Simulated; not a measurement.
Single-point calculation, with input and output: ScCu

- system: ScCu (Pm-3m, 2 atoms in the cell)
- method: DFT, PBEsol, all-electron LAPW, no spin polarisation

Figures and captions count atoms from 1; the log counts them from 0 in places.

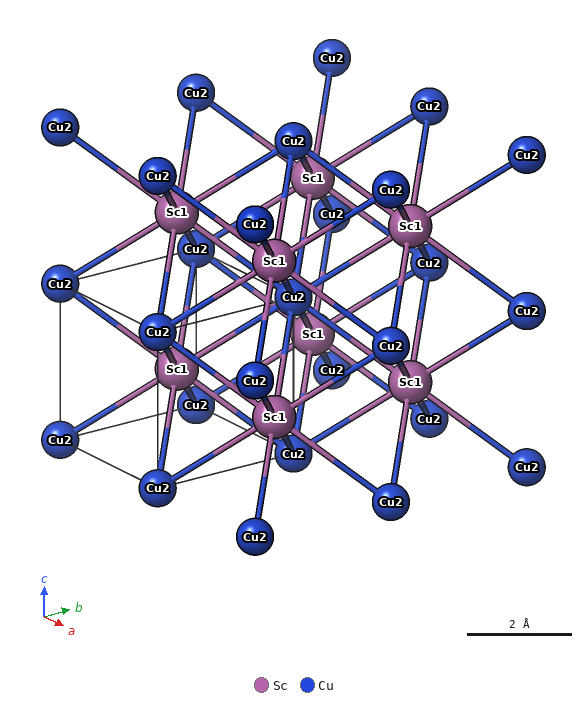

The structure as given in the input (ball-and-stick view of the cell of the calculation, repeated 2 × 2 × 2, seen at an oblique angle; atoms are numbered from 1 in the order of the input).

Input file
```yaml
crystal:
  lattice:
    - [3.24086813, 0.0, 0.0]
    - [0.0, 3.24086813, 0.0]
    - [0.0, 0.0, 3.24086813]
  atoms:
    - { symbol: Sc, position: [0.5, 0.5, 0.5] }
    - { symbol: Cu, position: [0.0, 0.0, 0.0] }
kpoints:
  mp_grid: { grid: [14, 14, 14], shift: [0.5, 0.5, 0.5] }
  band_path:
    path:
      - [0.0, 0.0, 0.0]
      - [0.0, 0.5, 0.0]
      - [0.5, 0.5, 0.0]
      - [0.0, 0.0, 0.0]
      - [0.5, 0.5, 0.5]
      - [0.0, 0.5, 0.0]
      - [0.5, 0.5, 0.5]
      - [0.5, 0.5, 0.0]
    npoints: 14
scf:
  occupations: { method: fermi_dirac, width: 0.05 }
hamiltonian:
  xc: pbesol
  pseudopotentials: { kind: all_electron, lapw: { basis_error: 0.001 } }
output:
  forces: true
  stress: true
  eigenvalues: true
  populations: true
```

Hardware: 1 thread of Intel Xeon (Granite Rapids), 16 GiB of memory available, shared host.

Run as:
```bash
dft run input.yaml --threads 1 --pin off --max-ram 2048MiB --backend cpu --events-out ev --progress --plain --runs-dir out
```

The program's output
```
Sc: projections on atomic orbitals take those of the free atom 1s2 2s2 2p6 3s2 3p6 3d1 4s2, of charge +0.00 (hamiltonian.pseudopotentials.projection_atoms)
Cu: projections on atomic orbitals take those of the free atom 1s2 2s2 2p6 3s2 3p6 3d10 4s1, of charge +0.00 (hamiltonian.pseudopotentials.projection_atoms)
LAPW: plane waves up to 7.794 Å⁻¹, error target 1.0e-3 eV per atom; small_component_spin mean_spin; Sc in spheres of 1.391 Å, 11 of its electrons in bands, Dirac shells []; Cu in spheres of 1.415 Å, 19 of its electrons in bands, Dirac shells [] (how accurate: hamiltonian.pseudopotentials.lapw.basis_error, Limitations)
Engine: dft, x86_64-unknown-linux-gnu
Pseudopotentials: kind: all_electron
Pseudopotential: Sc, LAPW, valence charge 11, lapw/all_electron/scalar/gaussian/Sc, Koelling and Harmon's equation, gaussian nucleus
Pseudopotential: Cu, LAPW, valence charge 19, lapw/all_electron/scalar/gaussian/Cu, Koelling and Harmon's equation, gaussian nucleus
Functional definition: PBEsol
  exchange = pbesol_x
  correlation = pbesol_c
Crystal: 2 atoms, lattice volume = 34.040 Å³
Basis set: ecut = 231.4510370890266 eV, 257 PW (Γ), exchange–correlation at level 2
Bands: 19, of which v1, the nominal top of the filled ones, is band 15 counted from 1 (14 counted from 0)
Symmetry: 48 space group operations
Space group: Pm-3m (ITA 221), of the structure as read, at distance tolerance 3.2e-5 Å
k-points: 84 of 2744
Non-local potential: Sc, projectors of the file, none
Non-local potential: Cu, projectors of the file, none
Initial density: superposition of atomic densities (chi_scale 0.1, normalization cell, long waves kept (reshape's long-wave potential 0.00 eV rms))
Initial wavefunctions: plane waves of lowest kinetic energy (no species holds an atomic orbital)
Functional: x = pbesol(κ = 0.804, μ = 0.12345679012345678), c = pbesol(β = 0.046)
iter 1 solved again at ethr=1.03e-2 eV; its pass at ethr=1.00e-1 eV (dr2=3.10e0 eV) is discarded
SCF iter   1: F=—  HF=-65772.217471 eV  |F-HF|=—  |Δ(HF+E_count)|=         —  Δρ=7.57e-2  dr2=3.10e0  ethr=1.03e-2  ⟨swp⟩=2.0  Hψ=11103  notcnv=0
preconditioner: auto → none  [metal: Δε(μ)=0.015 eV  Ē_g=3.686 eV  σ=0.050 eV  W_gap=0.08  n_scr=6 (ndim 8)  ℏωp=23.8 eV  f_vac=0.000  D(μ)=2.98/eV (n_scr^D=32)  sad-step TF]
SCF iter   2: F=—  HF=-65789.748747 eV  |F-HF|=—  |Δ(HF+E_count)|=    1.75e1  Δρ=7.72e-2  dr2=3.74e0  ethr=1.03e-2  ⟨swp⟩=3.0  Hψ=5824  notcnv=0
SCF iter   3: F=—  HF=-65775.293531 eV  |F-HF|=—  |Δ(HF+E_count)|=    1.45e1  Δρ=5.65e-2  dr2=2.09e0  ethr=1.03e-2  ⟨swp⟩=2.0  Hψ=5079  notcnv=0
iter 4 solved again at ethr=3.71e-4 eV; its pass at ethr=6.96e-3 eV (dr2=1.11e-1 eV) is discarded
SCF iter   4: F=—  HF=-65769.606775 eV  |F-HF|=—  |Δ(HF+E_count)|=    5.69e0  Δρ=1.28e-2  dr2=1.11e-1  ethr=3.71e-4  ⟨swp⟩=2.0  Hψ=8649  notcnv=0
SCF iter   5: F=—  HF=-65769.590278 eV  |F-HF|=—  |Δ(HF+E_count)|=   1.65e-2  Δρ=2.38e-3  dr2=1.67e-3  ethr=3.71e-4  ⟨swp⟩=2.2  Hψ=5074  notcnv=0
SCF iter   6: F=—  HF=-65769.564221 eV  |F-HF|=—  |Δ(HF+E_count)|=   2.61e-2  Δρ=1.06e-3  dr2=2.65e-4  ethr=5.58e-6  ⟨swp⟩=3.0  Hψ=5429  notcnv=0
SCF iter   7: F=—  HF=-65769.563185 eV  |F-HF|=—  |Δ(HF+E_count)|=   1.04e-3  Δρ=6.24e-4  dr2=2.51e-4  ethr=8.85e-7  ⟨swp⟩=2.7  Hψ=4865  notcnv=0
SCF iter   8: F=—  HF=-65769.563027 eV  |F-HF|=—  |Δ(HF+E_count)|=   1.58e-4  Δρ=1.88e-4  dr2=2.46e-5  ethr=8.37e-7  ⟨swp⟩=2.0  Hψ=4759  notcnv=0
SCF iter   9: F=—  HF=-65769.563016 eV  |F-HF|=—  |Δ(HF+E_count)|=   1.10e-5  Δρ=4.92e-5  dr2=1.58e-6  ethr=8.20e-8  ⟨swp⟩=2.1  Hψ=4765  notcnv=0
SCF iter  10: F=—  HF=-65769.563015 eV  |F-HF|=—  |Δ(HF+E_count)|=   1.23e-6  Δρ=6.54e-6  dr2=2.69e-8  ethr=5.27e-9  ⟨swp⟩=2.0  Hψ=4759  notcnv=0
SCF iter  11: F=-65769.563015 eV  HF=-65769.563015 eV  |F-HF|=5.38e-10  |Δ(HF+E_count)|=   2.93e-8  Δρ=3.47e-7  dr2=7.46e-11  ethr=8.96e-11  ⟨swp⟩=2.2  Hψ=4796  notcnv=0
SCF 1 converged in 11 iterations: F = -65769.563015 eV  dr2 = 7.46e-11
```

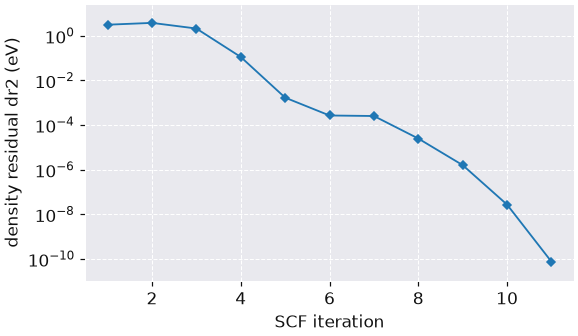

Convergence of the self-consistent field: density residual dr2 against the SCF iteration. The residual falls almost steadily, with no more than small rises.

```
NSCF: frozen V_eff on 99 k-points
SCF converged after 11 iterations
Free energy (F): -65769.563015 eV
Harris-Foulkes:  -65769.563015 eV  (|F-HF|=5.38e-10)
Internal energy: -65769.553434 eV  (E = F + TS)
E sigma→0 (E₀):  -65769.558224 eV
Entropy (-TS):   -0.009581 eV (-4.790 meV/atom)
Fermi energy:    12.861515 eV
--- Per-component energies (eV) ---
  E_band       = -570.227358
  E_kinetic    = 66714.425845
  E_xc         = -2841.318891
  E_electrostatic = -129642.660388  (all electrons and nuclei)
  E_smearing   = -0.009581  (= −TS)
  E_closure    = -0.000000  (closes the sum)
  E_atoms      = -65759.766824  (free atoms, spherical and without spin; not in F)
  Σ components = -65769.563015   (vs F -65769.563015, Δ=0.00e0)
  Basis errors (estimates in eV, not in F): energy 1.8e-4 per atom: plane waves 1.5e-4 (8.1e-5 summed), levels above the bands 4.3e-36, relativity 4.7e-9, radial functions 2.2e-5, core shells 4.6e-7; eigenvalues (radial functions only) 1.9e-6; not estimated: angular momenta, meshes, grids; target (lapw.basis_error) 1.0e-3; muffin-tin radii Sc 1.391 Å, Cu 1.415 Å
--- Forces (eV/Å), atoms counted from 1 ---
  atom   1  Sc    -0.00000000     0.00000000    -0.00000000
  atom   2  Cu    -0.00000000     0.00000000     0.00000000
  max |Σ_I F_I| component: 7.36e-30 eV/Å
--- Stress (GPa, compression-positive) ---
       -2.743510       0.000000       0.000000
        0.000000      -2.743510       0.000000
        0.000000       0.000000      -2.743510
  P = ⅓ Tr σ = -2.7435 GPa (-27.435 kbar)
--- Band table (eV; the first three rows and the last of 84) ---
  k-point 0: bands = ["-99.8103", "-57.3219", "-57.3219", "-57.3219", "-36.5669", "-15.1719", "-15.1712", "-15.1712", "5.7744", "9.0284", "9.0284", "9.8848", "9.8848", "9.8955", "13.4082", "13.4082", "15.9759", "16.0618", "16.0618"]
  k-point 1: bands = ["-99.8103", "-57.3222", "-57.3219", "-57.3219", "-36.5646", "-15.1959", "-15.1696", "-15.1692", "5.9413", "9.0652", "9.0743", "9.8716", "9.8730", "9.9051", "13.3901", "13.3959", "15.7056", "15.7884", "16.0659"]
  k-point 2: bands = ["-99.8103", "-57.3226", "-57.3219", "-57.3219", "-36.5605", "-15.2397", "-15.1660", "-15.1656", "6.2676", "9.1332", "9.1563", "9.8507", "9.8520", "9.9202", "13.2967", "13.3561", "15.3263", "15.3884", "16.0543"]
  k-point 83: bands = ["-99.8100", "-57.3241", "-57.3241", "-57.3241", "-36.5010", "-15.3494", "-15.3491", "-15.3491", "9.4023", "9.4179", "9.4179", "10.2158", "10.2158", "11.2926", "11.4684", "11.4684", "16.1696", "16.7228", "16.7228"]
--- Löwdin populations: 2 sites ---
  site symbol       q [e]
     0     Sc     20.9398
     1     Cu     28.7471
  spilling = 0.006262 (of n_electrons = 50.000000)
```

File populations.tsv
```
# site	symbol	l	j	q
# orbitals = lowdin
# n_electrons = 50.000000
# spilling = 0.006262
# projection_atom_Sc: 1s2 2s2 2p6 3s2 3p6 3d1 4s2
# projection_atom_Cu: 1s2 2s2 2p6 3s2 3p6 3d10 4s1
0	Sc	0_1S	-	1.999983
0	Sc	0_2S	-	1.998981
0	Sc	0_3S	-	1.972961
0	Sc	0_4S	-	0.953789
0	Sc	1_2P	-	5.999985
0	Sc	1_3P	-	5.993377
0	Sc	2_3D	-	2.020679
1	Cu	0_1S	-	1.999986
1	Cu	0_2S	-	1.999298
1	Cu	0_3S	-	1.982664
1	Cu	0_4S	-	1.090598
1	Cu	1_2P	-	5.999993
1	Cu	1_3P	-	5.997551
1	Cu	2_3D	-	9.677050
```

Key numbers

- outcome: converged
- space group (tolerance 0.01 Å): Pm-3m (221)
- electrons in bands (core shells apart): 30
- free energy: −65769.5630 eV
- Fermi energy: 12.862 eV
- pressure: −2.74 GPa
- largest force (length of the vector): under 0.001 eV/Å
- wall time: 11 s
- peak memory: 0.42 GiB

Notes

Settings chosen away from the usual ones: kpoints.mp_grid.shift = [0.5, 0.5, 0.5], kpoints.mp_grid.grid = [14, 14, 14].
